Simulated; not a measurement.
## Electronic structure of AsH6NSi···NH3 in real space

The calculation's input:

```
crystal:
  periodic: [false, false, false]
  atoms:
    - {symbol: Si, position_ang: [-0.797471, 0.069233, -0.425940]}
    - {symbol: N, position_ang: [1.377230, -1.197122, 1.541237]}
    - {symbol: H, position_ang: [-0.606130, -1.398757, -0.604907]}
    - {symbol: H, position_ang: [-1.016271, 0.372840, 1.009173]}
    - {symbol: N, position_ang: [-2.182775, 0.710550, -1.239172]}
    - {symbol: H, position_ang: [2.128605, -1.764859, 1.168841]}
    - {symbol: As, position_ang: [1.013292, 1.168435, -1.474950]}
    - {symbol: H, position_ang: [0.790173, -1.805481, 2.098740]}
    - {symbol: H, position_ang: [1.793496, -0.521640, 2.170577]}
    - {symbol: H, position_ang: [-2.243891, 0.666502, -2.243937]}
    - {symbol: H, position_ang: [-3.093642, 0.606712, -0.821186]}
    - {symbol: H, position_ang: [2.046261, 0.645313, -0.493862]}
    - {symbol: H, position_ang: [0.791122, 2.448372, -0.684516]}
basis:
  gaussian: {orbitals: def2-TZVPP}
hamiltonian: {xc: pbe0, dispersion: d4}
output: {orbitals: {seedname: orbitals}}
```

Run with:

```sh
dft run in.yaml --threads 8 --pin off --events-out ev --progress --plain --max-ram 19148MiB
```

The product side of a reaction path; geometry: PBE0-D4/def2-TZVP.

These are results of RKS PBE0-D4/def2-TZVPP, not measurements.

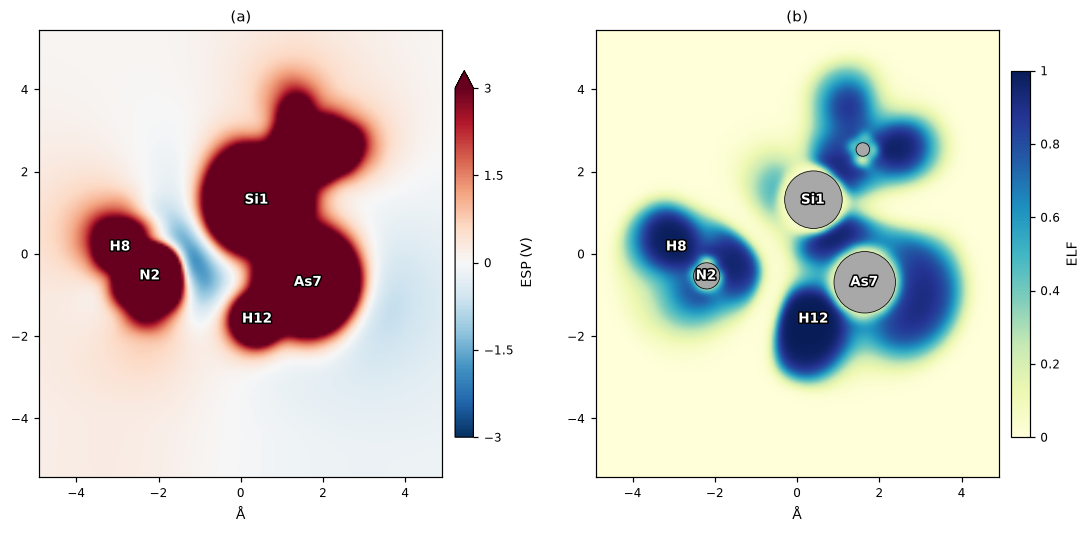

Figure 1. (a) molecular electrostatic potential; (b) ELF on the plane of atoms Si1, As7 and H12. Grey discs cover the atomic cores in the ELF map.

### Read the bonding off the picture.

The section cuts through Si, N, As and H sites.
Si1···N2 (3.19 Å): the ELF dips to about 0.05 between them.
Si–As (2.36 Å): the ELF peaks at about 0.95 between the atoms: a shared electron pair.
N–H (1.01 Å): the ELF climbs to about 1 towards the hydrogen, as it does in any bond to H: a covalent bond by its length.
As–H (1.52 Å): the ELF climbs to about 1 towards the hydrogen.
The ELF also peaks beside As7, away from the bonds: lone-pair regions.
Outside the dense part of the complex the potential is most negative (−1.7 V) near N2.

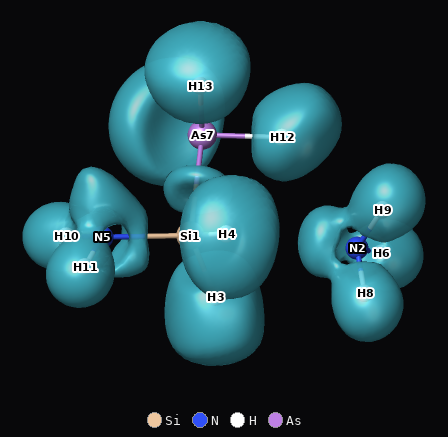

Figure 2. Isosurface of the electron localisation function at 0.8 (cyan), seen at a tilt. Core shells and regions of very low density are left out.

### What do the ELF domains correspond to?

The ELF exceeds this value in one region between bonded As–Si atoms (shared pairs), four regions around hydrogen nuclei, one lobe on As, pointing away from the bonds (lone pairs) and two joined regions spread over several atoms (H, N), in which their bonds and any lone pairs are merged. Profiles from the grid: Si–N (1.73 Å): the ELF peaks at about 0.90 between the atoms, as expected for a polar covalent bond.

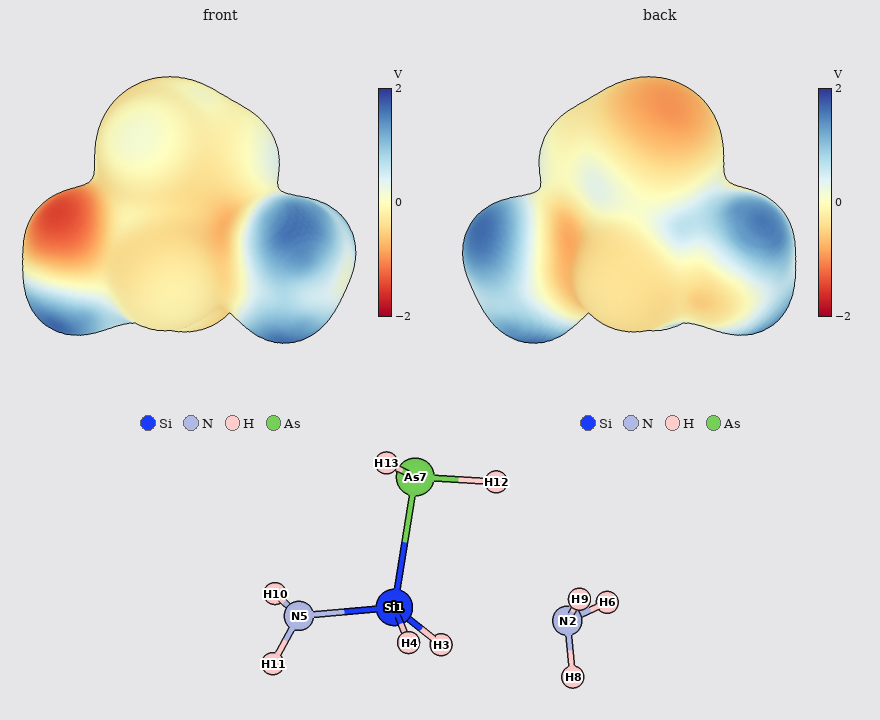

Figure 3. The electrostatic potential painted on the density surface at 0.002 e/bohr³, seen from the front and from behind; red is negative and blue positive. The bare structure is drawn below in the same view.

### Describe the electrostatic potential map.

The most negative region (about −1.4 V) lies over N5, the most positive (about +1.6 V) over H6, H8, H9 and H11. N5 is a likely acceptor of a hydrogen bond.

Run time: the PBE0-D4/def2-TZVPP run behind this (13 atoms in its input) took 2.4 s on 8 threads of Arm Neoverse V2. The host was shared, and the program was a development build.
